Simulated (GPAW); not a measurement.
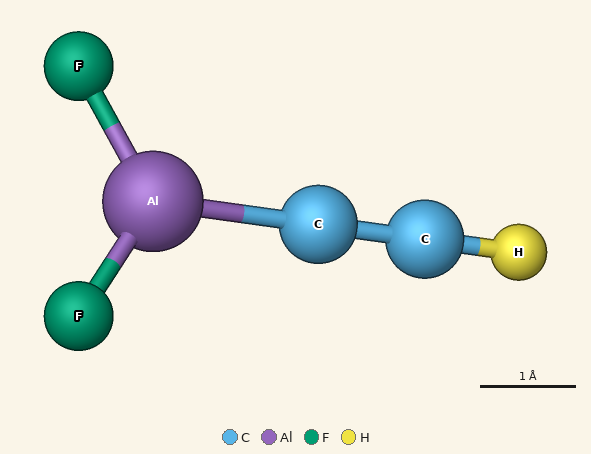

The input geometry (ball-and-stick view, seen at a tilt). Sticks mark near contacts. Bond lengths as drawn: Al–C 1.88 Å, Al–F 1.63 Å, C–C 1.21 Å and C–H 1.07 Å.

## Property calculation of C₂HAlF₂

System: C₂HAlF₂.
Method: RPBE/real-space grid, RKS, scalar-relativistic datasets (GPAW 26.7.0).

The geometry comes from this level: PBE0-D4/def2-TZVP.

## Input (C2HAlF2.py)
```python
import numpy as np
from ase import Atoms
from ase.units import Debye
from gpaw import GPAW

atoms = Atoms(["C", "C", "Al", "F", "F", "H"],
    positions=[[ -1.009600,   0.675600,   1.373000],
               [ -0.344400,   0.226600,   0.470000],
               [  0.688500,  -0.470600,  -0.933100],
               [  0.677800,  -2.069600,  -1.273800],
               [  1.626900,   0.502000,  -1.853000],
               [ -1.597100,   1.072100,   2.170500]])
atoms.center(vacuum=4.5)

calc = GPAW(mode="fd", h=0.2, xc="RPBE", maxiter=100, txt="-")
atoms.calc = calc

energy = atoms.get_potential_energy()
print(f"Energy = {energy:.5f} eV")
forces = atoms.get_forces()
print("Forces (eV/Ang)")
for symbol, f in zip(atoms.symbols, forces):
    print(f'{symbol:2} {f[0]:9.4f} {f[1]:9.4f} {f[2]:9.4f}')
dipole = atoms.get_dipole_moment() / Debye
print(f"Dipole: {np.linalg.norm(dipole):.3f} D")
homo, lumo = calc.get_homo_lumo()
print(f"HOMO = {homo:.3f} eV")
print(f"LUMO: {lumo:.3f} eV")
print(f"Gap: {lumo - homo:.3f} eV")
```

Hardware: 1 thread of AMD EPYC (Zen 3), 189 GiB of memory available, shared host.

Launch command:
```bash
python C2HAlF2.py > C2HAlF2.log
```

## Log
```
__  _  _
 | _ |_)|_||  |
 |__||  | ||/\| - 26.7.0

units:  Angstrom and eV
cores:  1
OpenMP: False

Versions:
  Python: 3.12.14
  ASE:    3.29.0
  Numpy:  2.5.5
  Scipy:  1.18.1
  Libxc:  7.0.0

Input parameters:
  mode=FD(),
  h=0.2,
  maxiter=100,
  xc=XC(name='RPBE')

Diagonalizing LCAO Hamiltonian
Converting LCAO to fd mode
        .-----------------------------.
       /|                             |
      / |                             |
     /  |                             |
    /   |                             |
   /    |                             |
  /     |                             |
 *      |                             |
 |      |       H                     |
 |      |         C                   |
 |      |                             |
 |      |          C                  |
 |      |                             |
 |      |            Al F             |
 |      |           F                 |
 |      |                             |
 |      .-----------------------------.
 |     /                             /
 |    /                             /
 |   /                             /
 |  /                             /
 | /                             /
 |/                             /
 *-----------------------------*

Atoms  # Å, Bohr magnetons
|   | symbol |        x |        y |        z |    initial magnetic moments |
|---|--------|----------|----------|----------|-----------------------------|
| 0 |      C | 5.087500 | 7.245200 | 7.726000 | ( 0.0000,  0.0000,  0.0000) |
| 1 |      C | 5.752700 | 6.796200 | 6.823000 | ( 0.0000,  0.0000,  0.0000) |
| 2 |     Al | 6.785600 | 6.099000 | 5.419900 | ( 0.0000,  0.0000,  0.0000) |
| 3 |      F | 6.774900 | 4.500000 | 5.079200 | ( 0.0000,  0.0000,  0.0000) |
| 4 |      F | 7.724000 | 7.071600 | 4.500000 | ( 0.0000,  0.0000,  0.0000) |
| 5 |      H | 4.500000 | 7.641700 | 8.523500 | ( 0.0000,  0.0000,  0.0000) |

Unit cell  # Å
| periodic |         x |         y |         z |   lengths |    angles |
|----------|-----------|-----------|-----------|-----------|-----------|
|       no | 12.224000 |  0.000000 |  0.000000 | 12.224000 | 90.000000 |
|       no |  0.000000 | 12.141700 |  0.000000 | 12.141700 | 90.000000 |
|       no |  0.000000 |  0.000000 | 13.023500 | 13.023500 | 90.000000 |

Number of symmetries: 1
Symmetry operations  # r_c * U_cc + t_c -> r_c
|   | kind |            matrix            |
|---|------|------------------------------|
| 0 |  E   |  1, 0, 0,  0, 1, 0,  0, 0, 1 |

BZ-sampling:
  Number of BZ points: 1
  Number of IBZ points: 1

  Monkhorst-Pack size: [1, 1, 1]
  Monkhorst-Pack shift: [0, 0, 0]

K-points  # in reciprocal-cell coordinates
|   |                                coordinates |     weight |
|---|--------------------------------------------|------------|
| 0 | (  0.00000000,   0.00000000,   0.00000000) | 1.00000000 |

Uniform wave function grid shape: (np.int64(59), np.int64(59), np.int64(63))
Spin-components: 1 (collinear spins)
Bands:           20
Projectors:      28
Spin-degeneracy: 2
Datatype:        float64

  Storage: CPU
  Wave functions: 35_088_480 bytes (35_088_480 per core)

Parallelization:
  kpt:    1
  domain: 1
  band:   1

Density:
  Valence electrons: 26.0
  Components: 1
  Grid points: [60 60 64]
  Charge: 0.0  # |e|

Potential:
  Grid points: [60 60 64]

species:
  C:
    name:    Carbon
    Z:       6.0
    valence: 4
    core:    2
    charge:  0.0  # [|e|]
    file:    C.RPBE.gz
    compensation charges:
      type: gauss
      rc: 0.20  # [Å]
      lmax: 2
    cutoffs:
      filter: 1.14  # [Å]
      core: 1.14  # [Å]
    projectors
    | kind |    occ | energy [eV] | rcut [Å] |
    |------|--------|-------------|----------|
    |   2s |  2.000 |     -13.815 |    0.635 |
    |   2p |  2.000 |      -5.254 |    0.635 |
    |    s |        |      13.396 |    0.635 |
    |    p |        |      21.957 |    0.635 |
    |    d |        |       0.000 |    0.635 |

    Using partial waves for C as LCAO basis

  Al:
    name:    Aluminium
    Z:       13.0
    valence: 3
    core:    10
    charge:  0.0  # [|e|]
    file:    Al.RPBE.gz
    compensation charges:
      type: gauss
      rc: 0.34  # [Å]
      lmax: 2
    cutoffs:
      filter: 1.91  # [Å]
      core: 2.36  # [Å]
    projectors
    | kind |    occ | energy [eV] | rcut [Å] |
    |------|--------|-------------|----------|
    |   3s |  2.000 |      -7.732 |    1.085 |
    |   3p |  1.000 |      -2.717 |    1.085 |
    |    s |        |      19.479 |    1.085 |
    |    p |        |      24.495 |    1.085 |
    |    d |        |       0.000 |    1.085 |

    Using partial waves for Al as LCAO basis

  F:
    name:    Fluorine
    Z:       9.0
    valence: 7
    core:    2
    charge:  0.0  # [|e|]
    file:    F.RPBE.gz
    compensation charges:
      type: gauss
      rc: 0.20  # [Å]
      lmax: 2
    cutoffs:
      filter: 1.14  # [Å]
      core: 0.74  # [Å]
    projectors
    | kind |    occ | energy [eV] | rcut [Å] |
    |------|--------|-------------|----------|
    |   2s |  2.000 |     -29.979 |    0.635 |
    |   2p |  5.000 |     -11.057 |    0.635 |
    |    s |        |      -2.768 |    0.635 |
    |    p |        |      16.154 |    0.635 |
    |    d |        |       0.000 |    0.635 |

    Using partial waves for F as LCAO basis

  H:
    name:    Hydrogen
    Z:       1.0
    valence: 1
    core:    0
    charge:  0.0  # [|e|]
    file:    H.RPBE.gz
    compensation charges:
      type: gauss
      rc: 0.15  # [Å]
      lmax: 2
    cutoffs:
      filter: 0.85  # [Å]
      core: 0.53  # [Å]
    projectors
    | kind |    occ | energy [eV] | rcut [Å] |
    |------|--------|-------------|----------|
    |   1s |  1.000 |      -6.572 |    0.476 |
    |    s |        |      20.639 |    0.476 |
    |    p |        |       0.000 |    0.476 |

    Using partial waves for H as LCAO basis

Reference energy: -14110.787685  # eV

eigensolver:
  PPCG
  Converge bands: occupied
  niter=2

density mixing:
  MSR1-Mixer
  Pratt-step length: 0.05
  Maximum mixing coefficient: 0.75
  Old densities: 10
  SVD Regularization: 0.005
  Good broyden scale: 1.0
  Trust region scale: 1.0
  Backstep threshold: 4.0
  History deletion threshold: 6.0
  Fourier metric: weight=20.0, sigma=0.015

occupation numbers:
  # Zero width

FastPoissonSolver using
    Stencil: 6*3+1=19 point O(h^6) finite-difference Laplacian
    FFT axes: []
    FST axes: [np.int64(0), np.int64(1), np.int64(2)]

xc functional:
  name: RPBE with 2 nearest neighbor stencil
interpolation: tri-quintic # 5. degree polynomial

Initialization done in: 8.120 s

convergence criteria:
- Maximum [total energy] change in last 3 cyles: 0.0005 eV / valence electron
- Maximum integral of absolute [dens]ity change: 0.0001 electrons / valence electron
- Maximum integral of absolute [eigenst]ate change: 4e-08 eV^2 / valence electron
maximum number of iterations: 100

SCF iterations
|iter     |     time |      energy | eigst |  dens |
|---------|----------|-------------|-------|-------|
|iter:   1| 00:00:12 |  -38.885352 | +1.00 |       |
|iter:   2| 00:00:18 |  -37.933230 | -0.20 | -0.72 |
|iter:   3| 00:00:23 |  -33.986517 | +0.42 | -0.77 |
|iter:   4| 00:00:28 |  -33.993442 | -0.69 | -1.34 |
|iter:   5| 00:00:33 |  -34.012090 | -1.17 | -1.65 |
|iter:   6| 00:00:38 |  -33.994184 | -1.54 | -1.87 |
|iter:   7| 00:00:43 |  -33.994542 | -2.54 | -2.57 |
|iter:   8| 00:00:48 |  -33.994732c| -3.43 | -2.95 |
|iter:   9| 00:00:53 |  -33.994733c| -4.29 | -3.51 |
|iter:  10| 00:01:00 |  -33.994735c| -5.05 | -3.83 |
|iter:  11| 00:01:06 |  -33.994735c| -5.84 | -4.20c|
|iter:  12| 00:01:12 |  -33.994735c| -6.65 | -4.84c|
|iter:  13| 00:01:17 |  -33.994735c| -7.47c| -5.27c|

Converged in 13 steps
SCF loop duration: 69.389 s (5.338 s/step)
Energy contributions relative to reference atoms: (reference = -14110.787685)

Energy contributions:
  Kinetic:          45.481412
  Coulomb:         -47.096923
  Zero:              1.162686
  External:          0.000000
  Xc:              -33.541909
  Entropy:           0.000000
  Spinorbit:         0.000000
  ----------------------------
  Free energy:     -33.994735
  Extrapolated:    -33.994735

dipole moment: (-0.253106, 0.170963, 0.343756)  # |e|*Ang

Fermi level: -4.818
Eigenvalues  # (at kpt = [0.000, 0.000, 0.000])
| band index |      eig [eV] | occ [0-2] |
|------------|---------------|-----------|
|          0 |       -29.057 |     2.000 |
|        ... |               |           |
|          5 |       -10.713 |     2.000 |
|          6 |       -10.575 |     2.000 |
|          7 |       -10.127 |     2.000 |
|          8 |        -9.760 |     2.000 |
|          9 |        -9.663 |     2.000 |
|         10 |        -9.519 |     2.000 |
|         11 |        -7.640 |     2.000 |
|         12 |        -7.529 |     2.000 |
|         13 |        -2.107 |     0.000 |
|         14 |        -1.576 |     0.000 |
|         15 |        -1.260 |     0.000 |
|         16 |        -0.030 |     0.000 |
|         17 |         0.172 |     0.000 |
|         18 |         0.538 |     0.000 |
|         19 |         0.726 |     0.000 |

Gap: 5.422 eV
Transition (v -> c):
  (s=0, k=0, n=12, [0.00, 0.00, 0.00]) -> (s=0, k=0, n=13, [0.00, 0.00, 0.00])
No difference between direct/indirect transitions
vacuum-level: 0.000  # V
Energy = -33.99473 eV

Forces  # eV/Ang
|        x |        y |        z |
|----------|----------|----------|
| -0.63564 |  0.43113 |  0.88832 |  # C    0
|  0.56588 | -0.39075 | -0.75476 |  # C    1
| -0.46191 |  0.30941 |  0.62485 |  # Al   2
|  0.31849 | -0.86578 | -0.39799 |  # F    3
|  0.49698 |  0.57560 | -0.45033 |  # F    4
| -0.13633 |  0.08121 |  0.18227 |  # H    5

Force computation time: 0.183  # s
Forces (eV/Ang)
C    -0.6356    0.4311    0.8883
C     0.5659   -0.3907   -0.7548
Al   -0.4619    0.3094    0.6249
F     0.3185   -0.8658   -0.3980
F     0.4970    0.5756   -0.4503
H    -0.1363    0.0812    0.1823
Dipole: 2.209 D
HOMO = -7.529 eV
LUMO: -2.107 eV
Gap: 5.422 eV
```

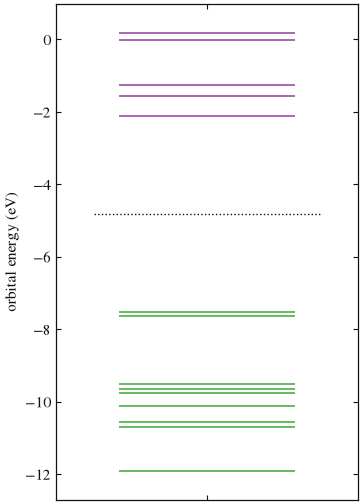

Orbital energies near the frontier; the dotted line parts filled from empty levels, and levels within 0.02 eV of each other stand side by side. Highest filled −7.53 eV, lowest empty −2.11 eV, 5.42 eV apart.

## Results in brief

| quantity | value |
| --- | --- |
| outcome | converged |
| energy relative to the program's reference atoms | −33.9947 eV |
| largest force | 1.174 eV/Å |
| HOMO | −7.53 eV |
| LUMO | −2.11 eV |
| dipole moment | 2.21 D |
| wall time | 80 s |
| peak memory | 0.7 GiB |
